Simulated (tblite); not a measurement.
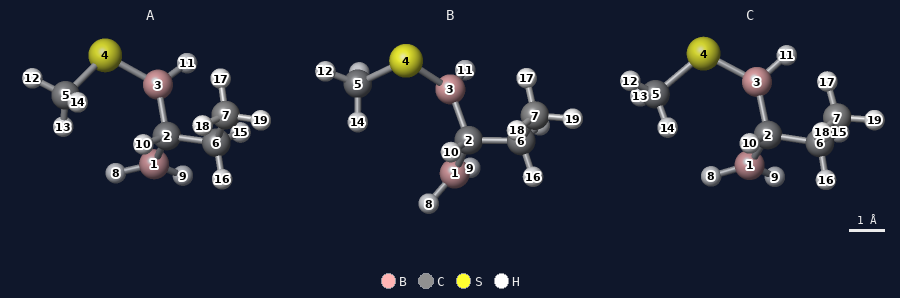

3 geometries from one relaxation of C4H12B2S, in shuffled order. The picture is a ball-and-stick view, seen from a free direction.

Computed with GFN2-xTB geometry optimisation, gas phase in tblite 0.8.0. 

Order the frames from highest to lowest energy.

B, C, A. They are steps 0, 45, 146, at +87.6 kJ/mol, +14.0 kJ/mol relative to the last. H13 moves most after the best rigid fit: 1.83 Å. Largest moves by element: H 1.83 Å, S 1.32 Å, C 0.60 Å, B 0.43 Å. Among the contacts that change: B3–S4 1.888 → 1.759 Å, B1–C2 1.600 → 1.568 Å, C5–H14 1.117 → 1.086 Å, C2–B3 1.617 → 1.592 Å. Bond angles that change, for instance: B3–S4–C5 93.6° → 106.1°, S4–B3–H11 120.6° → 114.0°, C2–B3–S4 119.5° → 125.0°. Groups turn about B3–S4 by about 90°, B1–C2 by about 35°, C2–B3 by about 25°. The energy falls by 87.6 kJ/mol in 146 geometry steps. The run took 0.77 s on 1 thread of Arm Neoverse V2, on a shared host.
